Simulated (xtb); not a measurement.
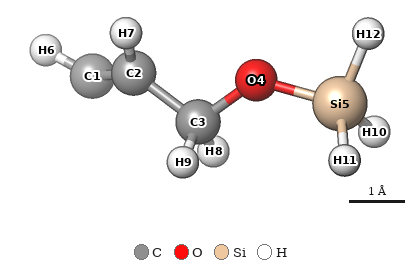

**Figure 1.** The structure as given in the input (ball-and-stick view, seen at a tilt; atoms are numbered from 1 in the order of the input). Bond lengths as drawn: C–C 1.29 to 1.51 Å, C–H 1.06 to 1.10 Å, C–O 1.40 Å, H–Si 1.45 to 1.47 Å and O–Si 1.62 Å.

Molecular dynamics of C$_{3}$H$_{7}$OSi

The run: molecular dynamics of C$_{3}$H$_{7}$OSi, multiplicity 2, SMILES [CH]=CCO[SiH3]. Method and program: GFN2-xTB (xtb 6.7.1).

The geometry was optimised with GFN2-xTB.

## The input (geom.xyz)
```
12

C     -2.113569    -1.168532     1.402961
C     -1.368243    -0.175573     1.054726
C      0.056645    -0.281828     0.567003
O      0.231680     0.544404    -0.545238
Si     1.497866     0.674771    -1.545024
H     -3.091132    -1.360391     1.774678
H     -1.711906     0.866334     1.065338
H      0.293325    -1.321838     0.317423
H      0.735119     0.040480     1.370770
H      1.802182    -0.607823    -2.186450
H      2.700215     1.110854    -0.825590
H      0.967807     1.679142    -2.450586
```

## File .CHRG
```
0
```

## File .UHF
```
1
```

## File input.inp
```
$md
   temp=300
   time=0.2
   step=0.5
   dump=20
   hmass=1
   shake=0
   nvt=false
$end
```

Launched with:
```bash
xtb geom.xyz -I input.inp --md --gfn 2 -P 1 > run.log
```

## Output
```
* xtb version 6.7.1
   ID    Z sym.   atoms
    1    6 C      1-3
    2    8 O      4
    3   14 Si     5
    4    1 H      6-12

           -------------------------------------------------
          |                Calculation Setup                |
           -------------------------------------------------

          program call               : xtb geom.xyz -I input.inp --md --gfn 2 -P 1
          coordinate file            : geom.xyz
          omp threads                :                     1

           -------------------------------------------------
          |                 G F N 2 - x T B                 |
           -------------------------------------------------

      * Hamiltonian:
        H0-scaling (s, p, d)           1.850000    2.230000    2.230000
        zeta-weighting                 0.500000
      * Dispersion:
        s8                             2.700000
        a1                             0.520000
        a2                             5.000000
        s9                             5.000000
      * Repulsion:
        kExp                           1.500000    1.000000
        rExp                           1.000000
      * Coulomb:
        alpha                          2.000000
        third order                    shell-resolved
        anisotropic                    true
        a3                             3.000000
        a5                             4.000000
        cn-shift                       1.200000
        cn-exp                         4.000000
        max-rad                        5.000000

          ...................................................
          :                      SETUP                      :
          :.................................................:
          :  # basis functions                  33          :
          :  # atomic orbitals                  32          :
          :  # shells                           18          :
          :  # electrons                        29          :
          :  max. iterations                   250          :
          :  Hamiltonian                  GFN2-xTB          :
          :  restarted?                      false          :
          :  GBSA solvation                  false          :
          :  PC potential                    false          :
          :  electronic temp.          300.0000000     K    :
          :  accuracy                    1.0000000          :
          :  -> integral cutoff          0.2500000E+02      :
          :  -> integral neglect         0.1000000E-07      :
          :  -> SCF convergence          0.1000000E-05 Eh   :
          :  -> wf. convergence          0.1000000E-03 e    :
          :  Broyden damping             0.4000000          :
          :  net charge                          0          :
          :  unpaired electrons                  1          :
          ...................................................

 iter      E             dE          RMSdq      gap      omega  full diag
   1    -15.8235918 -0.158236E+02  0.688E+00    3.46       0.0  T
   2    -15.8946355 -0.710437E-01  0.386E+00    3.26       1.0  T
   3    -15.8974894 -0.285390E-02  0.177E+00    3.38       1.0  T
   4    -15.8978167 -0.327308E-03  0.711E-01    3.37       1.0  T
   5    -15.8977985  0.182249E-04  0.281E-01    3.41       1.0  T
   6    -15.8980715 -0.273051E-03  0.126E-01    3.37       1.0  T
   7    -15.8980869 -0.153867E-04  0.656E-02    3.39       1.0  T
   8    -15.8981128 -0.258309E-04  0.262E-02    3.38       1.1  T
   9    -15.8981146 -0.181958E-05  0.127E-02    3.38       2.3  T
  10    -15.8981150 -0.444934E-06  0.459E-03    3.38       6.3  T
  11    -15.8981151 -0.874473E-07  0.120E-03    3.38      24.1  T
  12    -15.8981151 -0.289030E-08  0.757E-04    3.38      38.1  T
  13    -15.8981151 -0.253302E-08  0.579E-05    3.38     498.4  T

   *** convergence criteria satisfied after 13 iterations ***

         #    Occupation            Energy/Eh            Energy/eV
      -------------------------------------------------------------
         1        2.0000           -0.7561185             -20.5750
       ...           ...                  ...                  ...
         9        2.0000           -0.4879784             -13.2786
        10        2.0000           -0.4484076             -12.2018
        11        2.0000           -0.4428067             -12.0494
        12        2.0000           -0.4199373             -11.4271
        13        2.0000           -0.4169477             -11.3457
        14        2.0000           -0.4070301             -11.0759
        15        1.0000           -0.3280951              -8.9279 (HOMO)
        16                         -0.2038031              -5.5458 (LUMO)
        17                         -0.1693614              -4.6086
        18                         -0.1602567              -4.3608
        19                         -0.1538584              -4.1867
        20                         -0.0384412              -1.0460
       ...                                ...                  ...
        32                          0.7842304              21.3400
      -------------------------------------------------------------
                  HL-Gap            0.1242920 Eh            3.3822 eV
             Fermi-level           -0.3167559 Eh           -8.6194 eV

 SCC (total)                   0 d,  0 h,  0 min,  0.017 sec
 SCC setup                      ...        0 min,  0.000 sec (  1.049%)
 Dispersion                     ...        0 min,  0.000 sec (  0.636%)
 classical contributions        ...        0 min,  0.000 sec (  0.203%)
 integral evaluation            ...        0 min,  0.002 sec ( 13.525%)
 iterations                     ...        0 min,  0.009 sec ( 51.496%)
 molecular gradient             ...        0 min,  0.005 sec ( 31.480%)
 printout                       ...        0 min,  0.000 sec (  1.471%)

         :::::::::::::::::::::::::::::::::::::::::::::::::::::
         ::                     SUMMARY                     ::
         :::::::::::::::::::::::::::::::::::::::::::::::::::::
         :: total energy             -15.700512882753 Eh    ::
         :: gradient norm              0.000042532326 Eh/a0 ::
         :: HOMO-LUMO gap              3.382158400603 eV    ::
         ::.................................................::
         :: SCC energy               -15.898117743090 Eh    ::
         :: -> isotropic ES            0.031840792627 Eh    ::
         :: -> anisotropic ES          0.003625822217 Eh    ::
         :: -> anisotropic XC          0.006051332442 Eh    ::
         :: -> dispersion             -0.006614763308 Eh    ::
         :: repulsion energy           0.197604860337 Eh    ::
         :: add. restraining           0.000000000000 Eh    ::
         :: total charge               0.000000000000 e     ::
         :::::::::::::::::::::::::::::::::::::::::::::::::::::

           -------------------------------------------------
          |                Property Printout                |
           -------------------------------------------------

    * Orbital Energies and Occupations

         #    Occupation            Energy/Eh            Energy/eV
      -------------------------------------------------------------
         1        2.0000           -0.7561185             -20.5750
       ...           ...                  ...                  ...
         3        2.0000           -0.6253039             -17.0154
         4        2.0000           -0.5995799             -16.3154
         5        2.0000           -0.5567341             -15.1495
         6        2.0000           -0.5425029             -14.7623
         7        2.0000           -0.5321682             -14.4810
         8        2.0000           -0.5027529             -13.6806
         9        2.0000           -0.4879784             -13.2786
        10        2.0000           -0.4484076             -12.2018
        11        2.0000           -0.4428067             -12.0494
        12        2.0000           -0.4199373             -11.4271
        13        2.0000           -0.4169477             -11.3457
        14        2.0000           -0.4070301             -11.0759
        15        1.0000           -0.3280951              -8.9279 (HOMO)
        16                         -0.2038031              -5.5458 (LUMO)
        17                         -0.1693614              -4.6086
        18                         -0.1602567              -4.3608
        19                         -0.1538584              -4.1867
        20                         -0.0384412              -1.0460
        21                         -0.0194988              -0.5306
        22                          0.0833948               2.2693
        23                          0.1182121               3.2167
        24                          0.1672292               4.5505
        25                          0.1848716               5.0306
        26                          0.2352960               6.4027
       ...                                ...                  ...
        32                          0.7842304              21.3400
      -------------------------------------------------------------
                  HL-Gap            0.1242920 Eh            3.3822 eV
             Fermi-level           -0.3167559 Eh           -8.6194 eV

     #   Z          covCN         q      C6AA      α(0)
     1   6 C        1.912    -0.112    34.215     9.447
     2   6 C        2.882    -0.029    28.725     8.787
     3   6 C        3.736     0.097    19.065     6.231
     4   8 O        1.622    -0.370    20.299     6.081
     5  14 Si       3.582     0.498    98.424    19.071
     6   1 H        0.927     0.069     2.100     2.266
     7   1 H        0.924     0.075     2.032     2.229
     8   1 H        0.924     0.030     2.580     2.512
     9   1 H        0.923     0.030     2.590     2.517
    10   1 H        0.918    -0.099     5.532     3.679
    11   1 H        0.917    -0.099     5.539     3.681
    12   1 H        0.921    -0.089     5.193     3.564

 Mol. C6AA /au·bohr⁶  :       1830.138212
 Mol. C8AA /au·bohr⁸  :      53569.908536
 Mol. α(0) /au        :         70.064538

Wiberg/Mayer (AO) data.
largest (>0.10) Wiberg bond orders for each atom

 ---------------------------------------------------------------------------
     #   Z sym  total        # sym  WBO       # sym  WBO       # sym  WBO
 ---------------------------------------------------------------------------
     1   6 C    3.251 --     2 C    2.101     6 H    0.972
     2   6 C    3.986 --     1 C    2.101     3 C    0.975     7 H    0.880
     3   6 C    3.950 --     4 O    0.986     2 C    0.975     8 H    0.973
                             9 H    0.958
     4   8 O    2.273 --     5 Si   1.155     3 C    0.986
     5  14 Si   3.855 --     4 O    1.155    10 H    0.894    11 H    0.894
                            12 H    0.892
     6   1 H    0.994 --     1 C    0.972
     7   1 H    0.984 --     2 C    0.880
     8   1 H    0.999 --     3 C    0.973
     9   1 H    0.999 --     3 C    0.958
    10   1 H    0.990 --     5 Si   0.894
    11   1 H    0.990 --     5 Si   0.894
    12   1 H    0.991 --     5 Si   0.892
 ---------------------------------------------------------------------------

Topologies differ in total number of bonds
Writing topology from bond orders to xtbtopo.mol

molecular dipole:
                 x           y           z       tot (Debye)
 q only:        0.188      -0.045       0.129
   full:        0.066      -0.021       0.328       0.852
molecular quadrupole (traceless):
                xx          xy          yy          xz          yz          zz
 q only:        1.212       0.025      -1.528      -2.072      -0.097       0.316
  q+dip:        2.274      -0.872      -0.209      -0.372       1.807      -2.065
   full:        1.443      -0.798      -1.188      -1.083       0.978      -0.255

           -------------------------------------------------
          | TOTAL ENERGY              -15.700512882753 Eh   |
          | GRADIENT NORM               0.000042532326 Eh/α |
          | HOMO-LUMO GAP               3.382158400603 eV   |
           -------------------------------------------------
           -------------------------------------------------
          |               Molecular Dynamics                |
           -------------------------------------------------
 trajectories on xtb.trj or xtb.trj.<n>

 MD time /ps        :    0.20
 dt /fs             :    0.50
 SCC accuracy       :    2.00
 temperature /K     :  300.00
 max steps          :   400
 block length (av.) :  5000
 dumpstep(trj) /fs  :   20.00    40
 dumpstep(coords)/fs: 1000.00  2000
 H atoms mass (amu) :     1
 # deg. of freedom  :    36
 SHAKE off
         time (ps)    <Epot>      Ekin   <T>   T     Etot       error
      0    0.00      0.00000   0.0941    0.    0.   -15.60646    0.0000
    200    0.10    -15.58480   0.0328  730.  575.   -15.62914    0.0083
 average properties
 Epot               :  -15.624691539062205
 Epot (accurate SCC):  -15.662953103808727
 Ekin               :   4.2692792553469291E-002
 Etot               :  -15.581998746508736
 T                  :   748.96279636065867
 normal exit of md()

------------------------------------------------------------------------
------------------------------------------------------------------------
 total:
 *  cpu-time:     0 d,  0 h,  0 min,  4.653 sec
 * ratio c/w:     0.998 speedup
 SCF:
 *  cpu-time:     0 d,  0 h,  0 min,  0.017 sec
 * ratio c/w:     0.987 speedup
 MD:
 *  cpu-time:     0 d,  0 h,  0 min,  4.614 sec
 * ratio c/w:     0.999 speedup
```

## Standard error
```
normal termination of xtb
```

## Trajectory as extended XYZ (Å, eV, eV/Å), 10 frames, from step=0 to step=9
```
12
Properties=species:S:1:pos:R:3 step=0 time_fs=0.0 energy=-427.23272
C    -2.1136   -1.1685    1.4030
C    -1.3682   -0.1756    1.0547
C     0.0566   -0.2818    0.5670
O     0.2317    0.5444   -0.5452
Si    1.4979    0.6748   -1.5450
H    -3.0911   -1.3604    1.7747
H    -1.7119    0.8663    1.0653
H     0.2933   -1.3218    0.3174
H     0.7351    0.0405    1.3708
H     1.8022   -0.6078   -2.1864
H     2.7002    1.1108   -0.8256
H     0.9678    1.6791   -2.4506
12
Properties=species:S:1:pos:R:3 step=1 time_fs=20.0 energy=-426.04084
C    -2.0336   -1.1992    1.4876
C    -1.4675   -0.1507    0.9852
C     0.0191   -0.2876    0.5741
O     0.3106    0.5801   -0.4532
Si    1.4878    0.6781   -1.5779
H    -3.1330   -1.5012    1.7381
H    -2.0169    0.6226    0.4580
H     0.2090   -1.2844    0.3156
H     0.8360   -0.1608    1.5208
H     1.3305   -0.6827   -2.3893
H     2.6725    0.7182   -0.9043
H     1.4567    1.9272   -2.5438
12
Properties=species:S:1:pos:R:3 step=2 time_fs=40.0 energy=-425.99138
C    -2.1616   -1.0825    1.5765
C    -1.4585   -0.3667    0.7943
C     0.0155   -0.2362    0.5389
O     0.3770    0.7220   -0.4036
Si    1.4813    0.6266   -1.5808
H    -2.4090   -2.0026    2.2646
H    -1.8894    0.7903    0.6604
H     0.5724   -1.2526    0.3804
H     0.4115    0.0020    1.4785
H     1.3136   -0.3555   -2.6889
H     2.9367    0.2838   -1.0966
H     1.0115    1.9247   -1.8666
12
Properties=species:S:1:pos:R:3 step=3 time_fs=60.0 energy=-426.32589
C    -2.1648   -1.0764    1.5869
C    -1.5346   -0.3382    0.7319
C     0.0617   -0.2502    0.6139
O     0.4113    0.7319   -0.3538
Si    1.4459    0.6388   -1.5952
H    -1.7982   -1.9154    2.3356
H    -1.9249    0.0471   -0.1166
H     0.4016   -1.3200    0.3351
H     0.5393   -0.0098    1.5699
H     0.8434   -0.2088   -2.5126
H     2.9070    0.1027   -1.0714
H     1.8248    1.9471   -2.0794
12
Properties=species:S:1:pos:R:3 step=4 time_fs=80.0 energy=-426.24333
C    -2.0341   -1.0990    1.5400
C    -1.4658   -0.3672    0.6328
C    -0.0157   -0.2316    0.5778
O     0.4522    0.7321   -0.2515
Si    1.4186    0.6219   -1.5799
H    -2.0574   -1.1210    2.6274
H    -1.9833   -0.0430   -0.1904
H     0.3677   -1.1712    0.3739
H     0.3070    0.1473    1.7118
H     0.6760   -0.0611   -2.7810
H     2.4486   -0.3657   -1.2375
H     1.6792    2.1228   -1.9208
12
Properties=species:S:1:pos:R:3 step=5 time_fs=100.0 energy=-426.18273
C    -2.1425   -0.9357    1.5879
C    -1.4761   -0.5813    0.5260
C     0.1090   -0.1744    0.6533
O     0.5166    0.8209   -0.2172
Si    1.3584    0.5784   -1.5814
H    -1.7651   -1.5365    2.2962
H    -1.9941   -0.2934   -0.5010
H     0.6253   -1.0991    0.3364
H     0.3035    0.1778    1.6456
H     0.5770    0.3226   -2.9044
H     2.4747   -0.2339   -1.4970
H     1.8034    1.8969   -1.4988
12
Properties=species:S:1:pos:R:3 step=6 time_fs=120.0 energy=-426.02597
C    -2.1436   -0.9474    1.4850
C    -1.3311   -0.5629    0.5467
C     0.0683   -0.2534    0.7307
O     0.5177    0.7696   -0.1721
Si    1.3321    0.6493   -1.6154
H    -2.2866   -0.8252    2.4501
H    -1.6930   -0.5283   -0.6261
H     0.8290   -1.1364    0.5615
H     0.1360    0.1756    1.6663
H     0.2880    0.2089   -2.4427
H     2.0586   -0.7659   -1.4077
H     2.1742    1.8040   -2.0347
12
Properties=species:S:1:pos:R:3 step=7 time_fs=140.0 energy=-426.32828
C    -2.2363   -0.8675    1.3804
C    -1.2862   -0.6536    0.5264
C     0.2150   -0.1479    0.7736
O     0.6007    0.7431   -0.1439
Si    1.2229    0.6032   -1.6032
H    -2.5783   -0.7521    2.3437
H    -1.2735   -1.0250   -0.4208
H     0.7504   -1.0647    0.6153
H     0.4950    0.2549    1.8826
H     0.3353    0.7771   -2.7023
H     2.2618   -0.6429   -1.7542
H     2.0669    1.9659   -1.6085
12
Properties=species:S:1:pos:R:3 step=8 time_fs=160.0 energy=-426.65491
C    -2.2537   -0.7128    1.2195
C    -1.1522   -0.8277    0.5729
C     0.2081   -0.2040    0.8892
O     0.6390    0.7394   -0.0653
Si    1.1942    0.6363   -1.6578
H    -2.5504   -0.5951    2.2924
H    -1.2762   -0.9976   -0.4972
H     0.9337   -0.9131    1.1744
H    -0.0186    0.3815    1.8849
H    -0.0613    0.5226   -2.5969
H     1.8555   -0.5870   -2.0210
H     2.0526    1.7381   -1.6183
12
Properties=species:S:1:pos:R:3 step=9 time_fs=180.0 energy=-425.95414
C    -2.1810   -0.7029    1.1185
C    -1.0973   -0.7972    0.4865
C     0.1916   -0.1207    0.9621
O     0.7283    0.5967   -0.0813
Si    1.0952    0.6536   -1.5914
H    -2.6251    0.0621    1.8923
H    -0.9086   -1.6476   -0.3497
H     0.9178   -1.0210    1.2851
H     0.0914    0.4151    1.7959
H    -0.2227    0.9218   -2.2465
H     1.7545   -0.5429   -1.7414
H     1.9444    1.6747   -2.2504
```

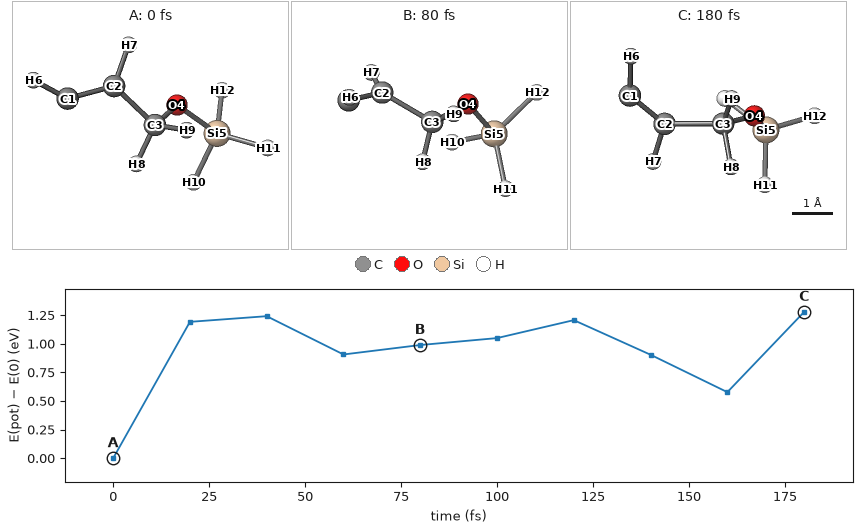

**Figure 2.** Frames of the molecular dynamics (ball-and-stick, seen at a tilt) above the curves, on which the letters mark them. The trajectory kept here has 10 frames over 180 fs. The potential energy ends 1.279 eV above its first value. After an unweighted best fit of the last frame on the first, the root-mean-square displacement is 1.47 Å, and H7 has moved furthest (3.22 Å).

## Summary

- outcome: finished
- trajectory: 10 frames kept, 180 fs
- electrons treated: 29
- potential energy (first step): −15.700513 hartree
- dispersion energy (first step): −0.006615 hartree
- basis functions (first step): 33
- hardware: 1 thread of Intel Xeon @ 2.50GHz (Skylake/Cascade Lake), 189 GiB of memory available, shared host
- wall time: 4.7 s
- peak memory: 0.07 GiB

## Remarks

Settings chosen away from the usual ones: method = gfn2-xtb; task = md; geo = {"prev": "A"}; x = {"md_temperature": 300, "md_time": 0.2, "time_step": 0.5, "md_dump": 20, "hydrogen_mass": 1, "shake": 0, "nvt": "false"}. The record of the run, not the program, notes: no spin polarisation: high-spin states lie too high. So short a trajectory is not equilibrated.
